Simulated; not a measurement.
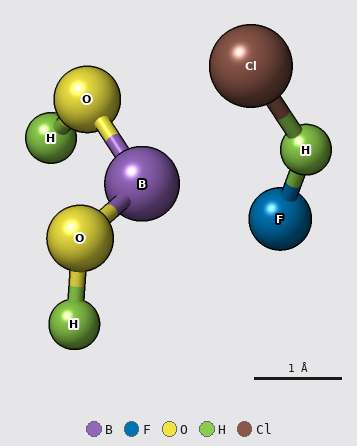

*The input geometry (ball-and-stick view, seen at a tilt).*

Bond lengths as drawn: B–O 1.41 Å, Cl–H 1.38 Å, F–H 1.07 Å and H–O 1.01 Å.

## Geometry relaxation, with input and output: BH₃ClO₂F (part 1 of 2)

System: BH₃ClO₂F.
Method: RKS r2SCAN-D4/def2-SVP.

The input holds or restrains some coordinates. It belongs to a series of runs on one base structure; here: pulled along the bonds that form and break, towards end A.

Log:
```
The last accepted step is kept in [file] (removed where the run ends without a failure and the disk answers)
Engine: dft, x86_64-unknown-linux-gnu
Functional definition: r2SCAN
  parameter k0 = 0.174
  parameter k1 = 0.065
  parameter a1 = 4.9479
  exchange = r2scan_x(k0 = k0, k1 = k1, a1 = a1)
  correlation = r2scan_c
957 factors; their error is unknown
mean field evaluation 1: about -20038.8283 eV, gradient 6.6e1 eV
mean field evaluation 2: about -20018.9849 eV, gradient 1.2e2 eV
mean field evaluation 4: about -20046.2934 eV, gradient 6.6e0 eV
mean field evaluation 8: about -20046.3653 eV, gradient 2.7e-1 eV
mean field evaluation 16: about -20046.3259 eV, gradient 2.4e-4 eV
mean field -20046.32592712 eV, -736.6888899338 hartree, gradient 3.0e-5 eV, S^2 0.000000; 0 other end points of the search recorded, 0 dependent functions left out
the calculation of the forces begins
reference -20046.32593481 eV, -736.6888902165 hartree; 25, 25 occupied and 64, 64 virtual orbitals, 957 factors
relax step   1: F+E_penalty+E_count = -20046.36030762 eV  Δ(F+E_penalty+E_count) = +0.000e0 eV  max|allowed force component| = 6.073e0 eV/Å  E_restraint = 30.58465939 eV  max|allowed force component, restraints' pulls added| = 3.759e1 eV/Å  Δτ_max = 0.0000 Å  (28 SCF iters, accepted)
  distance B 0 - Cl 6 = 2.1600 Å
  distance H 7 - F 1 = 1.0682 Å
  distance B 0 - F 1 = 1.6700 Å
  distance H 7 - Cl 6 = 1.3797 Å
these checks for a lower state are left out or cut short: starts, cluster_reference, orbital_swaps, neighbouring_geometries, increment
957 factors; their error is unknown
mean field -20047.41322446 eV, -736.7288473742 hartree, gradient 1.1e-5 eV, S^2 0.000000; 0 other end points of the search recorded, 0 dependent functions left out
[... from here on the field's lines of each further geometry are left out, up to the last ...]
relax step   2: F+E_penalty+E_count = -20047.44736458 eV  Δ(F+E_penalty+E_count) = -1.087e0 eV  max|allowed force component| = 2.589e0 eV/Å  E_restraint = 15.19960586 eV  max|allowed force component, restraints' pulls added| = 2.473e1 eV/Å  Δτ_max = 0.1948 Å  (33 SCF iters, accepted)
relax step   3: F+E_penalty+E_count = -20048.14592038 eV  Δ(F+E_penalty+E_count) = -6.986e-1 eV  max|allowed force component| = 2.638e0 eV/Å  E_restraint = 4.87365979 eV  max|allowed force component, restraints' pulls added| = 1.368e1 eV/Å  Δτ_max = 0.1949 Å  (35 SCF iters, accepted)
relax step   4: F+E_penalty+E_count = -20048.55188279 eV  Δ(F+E_penalty+E_count) = -4.060e-1 eV  max|allowed force component| = 2.558e0 eV/Å  E_restraint = 0.41499631 eV  max|allowed force component, restraints' pulls added| = 4.117e0 eV/Å  Δτ_max = 0.1974 Å  (34 SCF iters, accepted)
relax step   5: F+E_penalty+E_count = -20048.80821167 eV  Δ(F+E_penalty+E_count) = -2.563e-1 eV  max|allowed force component| = 2.362e0 eV/Å  E_restraint = 0.02839025 eV  max|allowed force component, restraints' pulls added| = 2.290e0 eV/Å  Δτ_max = 0.1946 Å  (33 SCF iters, accepted)
relax step   6: F+E_penalty+E_count = -20048.95668738 eV  Δ(F+E_penalty+E_count) = -1.485e-1 eV  max|allowed force component| = 1.457e0 eV/Å  E_restraint = 0.03230663 eV  max|allowed force component, restraints' pulls added| = 1.047e0 eV/Å  Δτ_max = 0.2000 Å  (34 SCF iters, accepted)
relax step   7: F+E_penalty+E_count = -20049.00914671 eV  Δ(F+E_penalty+E_count) = -5.246e-2 eV  max|allowed force component| = 2.216e0 eV/Å  E_restraint = 0.02349302 eV  max|allowed force component, restraints' pulls added| = 2.216e0 eV/Å  Δτ_max = 0.1907 Å  (30 SCF iters, accepted)
relax step   8: F+E_penalty+E_count = -20049.21395232 eV  Δ(F+E_penalty+E_count) = -2.048e-1 eV  max|allowed force component| = 9.481e-1 eV/Å  E_restraint = 0.03136256 eV  max|allowed force component, restraints' pulls added| = 6.474e-1 eV/Å  Δτ_max = 0.1998 Å  (34 SCF iters, accepted)
relax step   9: F+E_penalty+E_count = -20049.32592595 eV  Δ(F+E_penalty+E_count) = -1.120e-1 eV  max|allowed force component| = 1.028e0 eV/Å  E_restraint = 0.03418807 eV  max|allowed force component, restraints' pulls added| = 7.247e-1 eV/Å  Δτ_max = 0.2000 Å  (32 SCF iters, accepted)
relax step  10: F+E_penalty+E_count = -20049.19662323 eV  Δ(F+E_penalty+E_count) = +1.293e-1 eV  max|allowed force component| = 2.539e0 eV/Å  E_restraint = 0.03402757 eV  max|allowed force component, restraints' pulls added| = 2.539e0 eV/Å  Δτ_max = 0.1940 Å  (35 SCF iters, rejected (line search))
relax step  11: F+E_penalty+E_count = -20049.36291660 eV  Δ(F+E_penalty+E_count) = -3.699e-2 eV  max|allowed force component| = 9.729e-1 eV/Å  E_restraint = 0.03155200 eV  max|allowed force component, restraints' pulls added| = 7.816e-1 eV/Å  Δτ_max = 0.0923 Å  (30 SCF iters, accepted)
relax step  12: F+E_penalty+E_count = -20049.38619563 eV  Δ(F+E_penalty+E_count) = -2.328e-2 eV  max|allowed force component| = 9.670e-1 eV/Å  E_restraint = 0.02874654 eV  max|allowed force component, restraints' pulls added| = 8.143e-1 eV/Å  Δτ_max = 0.0817 Å  (30 SCF iters, accepted)
relax step  13: F+E_penalty+E_count = -20049.39896839 eV  Δ(F+E_penalty+E_count) = -1.277e-2 eV  max|allowed force component| = 9.461e-1 eV/Å  E_restraint = 0.02996352 eV  max|allowed force component, restraints' pulls added| = 3.493e-1 eV/Å  Δτ_max = 0.1355 Å  (27 SCF iters, accepted)
the calculation of the forces begins
reference -20049.38591187 eV, -736.8013422994 hartree; 25, 25 occupied and 64, 64 virtual orbitals, 957 factors
relax step  14: F+E_penalty+E_count = -20049.41991549 eV  Δ(F+E_penalty+E_count) = -2.095e-2 eV  max|allowed force component| = 8.910e-1 eV/Å  E_restraint = 0.03285515 eV  max|allowed force component, restraints' pulls added| = 9.875e-2 eV/Å  Δτ_max = 0.0975 Å  (29 SCF iters, accepted)
  distance B 0 - Cl 6 = 3.0668 Å
  distance H 7 - F 1 = 2.1206 Å
  distance B 0 - F 1 = 1.3447 Å
  distance H 7 - Cl 6 = 1.3308 Å
957 factors; their error is unknown
mean field evaluation 128: about -20049.3859 eV, gradient 5.8e-2 eV
```

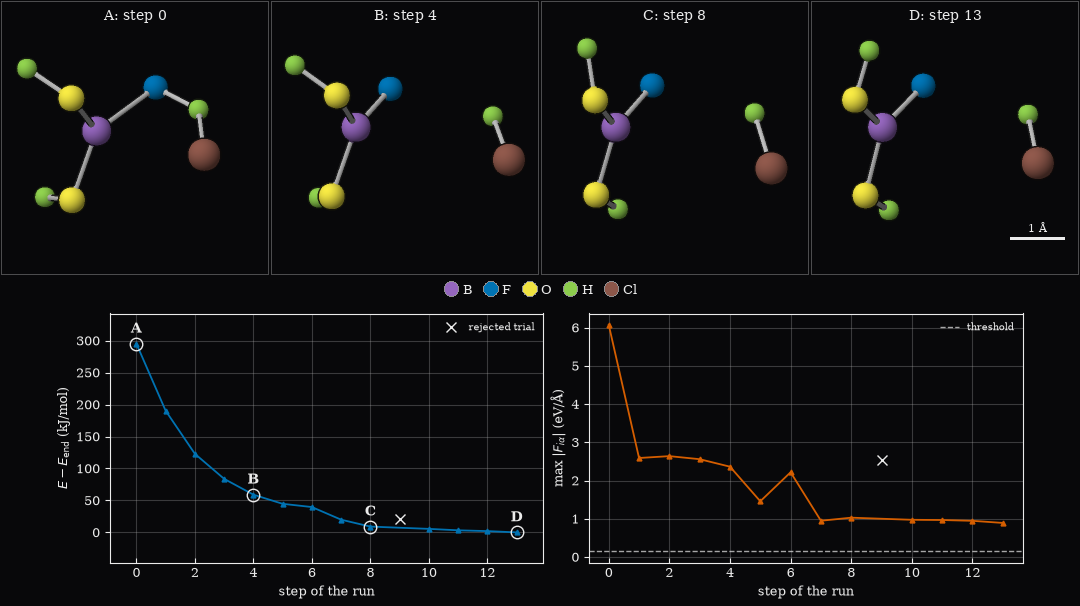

*Frames of the restrained relaxation (ball-and-stick view, seen at a tilt) above the curves, on which the letters mark them (the first geometry is step 0 here and step 1 in the log).*

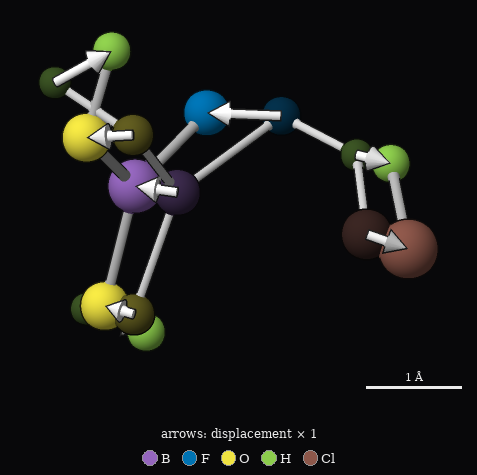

*Start (faint) and end (solid) with the displacements as white arrows, at true length (ball-and-stick view, seen at a tilt). The two geometries are laid on each other by the best rigid fit.*

After 13 geometry steps the energy has fallen by 295.2 kJ/mol. Largest force component: 6.1 eV/Å at the start, 0.89 eV/Å at the end. The line search rejected the trial step at point 9 (counted from 0) and went back. F2 moves most after the best rigid fit: 0.79 Å. Largest moves by element: F 0.79 Å, H 0.72 Å, O 0.51 Å, Cl 0.46 Å, B 0.46 Å. Among the contacts that change: F2–H8 1.068 → 2.121 Å, B1–F2 1.670 → 1.345 Å, B1–O3 1.410 → 1.352 Å, Cl7–H8 1.380 → 1.331 Å. Bonds break: F2–H8 (1.07 → 2.12 Å). Among the angles that change: B1–O5–H6 109.5° → 113.1°, B1–O3–H4 109.5° → 113.0°. (Atoms are counted from 1 in the order of the input.)

```
mean field -20049.38590385 eV, -736.8013420046 hartree, gradient 7.9e-6 eV, S^2 0.000000; 1 other end points of the search recorded, 0 dependent functions left out
the calculation of the forces begins
reference -20049.38591187 eV, -736.8013422994 hartree; 25, 25 occupied and 64, 64 virtual orbitals, 957 factors
Total energy: -20049.41992351 eV, -736.8025922040 hartree
Atom 0 at    -0.023018    -0.419203    -0.198028 Å, force    -0.017773    -0.068141    -0.707450 eV/Å
Atom 1 at     0.065517    -0.579086     1.134166 Å, force     0.037470    -0.098314     0.670946 eV/Å
Atom 2 at     1.096180    -0.439561    -0.957072 Å, force    -0.003995    -0.003810    -0.015380 eV/Å
Atom 3 at     1.901436    -0.541661    -0.437674 Å, force    -0.022094     0.009264     0.013800 eV/Å
Atom 4 at    -1.231110    -0.315566    -0.793908 Å, force    -0.013004     0.002860    -0.022929 eV/Å
Atom 5 at    -1.960418    -0.283251    -0.165204 Å, force     0.013099    -0.003449     0.010942 eV/Å
Atom 6 at     0.003629     2.447912     0.890320 Å, force     0.075856    -0.729361     0.835546 eV/Å
Atom 7 at     0.085085     1.446116     1.762601 Å, force    -0.069560     0.890950    -0.785476 eV/Å
Dipole moment:     0.037783    -0.181865     0.491870 e Å
```

Trajectory as extended XYZ (Å, eV, eV/Å), 14 frames, from step=1 to step=14:
```
8
Properties=species:S:1:pos:R:3:forces:R:3 step=1 energy=-20046.36031
B     0.0000    0.0000    0.0000    0.2343   3.6895  -1.7645
F     0.0000    0.0000    1.6700   -0.3124  -6.0727  -0.1620
O     1.2211    0.0000   -0.7050   -0.5378  -3.1487   1.5409
H     1.5209   -0.9519   -0.8599   -0.4159   1.7046   0.0274
O    -1.2211    0.0000   -0.7050    0.2582  -3.1019   2.1403
H    -1.7308   -0.8467   -0.4965    0.6000   1.6288  -0.4522
Cl    0.0968    2.0475    0.6811    0.1040   4.1334  -2.2491
H     0.0504    1.0668    1.6505    0.0697   1.1672   0.9194
8
Properties=species:S:1:pos:R:3:forces:R:3 step=2 energy=-20047.44736
B    -0.0030   -0.1151    0.0044    0.1735   2.5693  -0.2090
F    -0.0077   -0.1604    1.5942   -0.1161  -2.1021  -2.5893
O     1.2135   -0.0260   -0.6868   -1.0287  -2.0135   1.4921
H     1.5235   -0.9463   -0.8642   -0.0048   0.8702  -0.0411
O    -1.2159   -0.0252   -0.6867    0.9729  -2.1168   1.6040
H    -1.7346   -0.8419   -0.5002   -0.0530   0.8701  -0.0919
Cl    0.1049    2.2368    0.7264   -0.0196   0.6708   0.5561
H     0.0566    1.1937    1.6481    0.0758   1.2519  -0.7209
8
Properties=species:S:1:pos:R:3:forces:R:3 step=3 energy=-20048.14592
B    -0.0064   -0.2327    0.0185    0.2145   2.4616   0.2909
F    -0.0153   -0.3197    1.4822   -0.0462  -1.0586  -2.6379
O     1.1981   -0.0441   -0.6682   -1.0239  -1.5284   1.2565
H     1.5268   -0.9399   -0.8648    0.3374   0.3713  -0.1561
O    -1.2012   -0.0454   -0.6700    1.0319  -1.6743   1.0295
H    -1.7399   -0.8350   -0.4990   -0.5455   0.4039   0.0718
Cl    0.1106    2.3741    0.7730   -0.0449  -0.2523   1.0519
H     0.0647    1.3585    1.6636    0.0768   1.2768  -0.9066
8
Properties=species:S:1:pos:R:3:forces:R:3 step=4 energy=-20048.55188
B    -0.0087   -0.3152    0.0213    0.2450   2.5582  -1.6304
F    -0.0223   -0.4651    1.3489   -0.0471  -0.9037   0.4114
O     1.1852   -0.0718   -0.6493   -0.6238  -1.0349   0.7777
H     1.5390   -0.9433   -0.8664    0.5145   0.0546  -0.2287
O    -1.1840   -0.0821   -0.6655    0.6345  -1.2918   0.3603
H    -1.7602   -0.8333   -0.4869   -0.7358   0.2025   0.1670
Cl    0.1152    2.5056    0.8233   -0.0464  -0.4734   0.8328
H     0.0730    1.5209    1.7097    0.0591   0.8885  -0.6902
8
Properties=species:S:1:pos:R:3:forces:R:3 step=5 energy=-20048.80821
B    -0.0031   -0.2244   -0.0393    0.0272  -0.1046  -2.3621
F    -0.0448   -0.4969    1.2604   -0.1206  -0.1456   0.8652
O     1.2187   -0.1261   -0.6912   -0.7083  -0.0161   0.6084
H     1.5686   -1.0151   -0.8452    0.1168   0.2188  -0.0062
O    -1.1792   -0.1941   -0.7785    0.1295  -1.2801   1.1845
H    -1.8120   -0.8532   -0.3823    0.5487   1.2830  -0.3569
Cl    0.1062    2.6476    0.9561   -0.0442  -1.0337   0.7917
H     0.0828    1.5779    1.7552    0.0509   1.0783  -0.7246
```

A run of the r2SCAN-D4/def2-SVP relaxation behind this (8 atoms in its input) needed 63 s of wall time on 2 threads of Arm Neoverse V1, with a peak memory of 0.16 GiB. The command was `dft run input.yaml --threads 2 --pin off --max-ram 3072MiB --backend cpu --events-out ev --progress --plain --runs-dir out`. The host was shared, so the time is rough. The program was a development build.
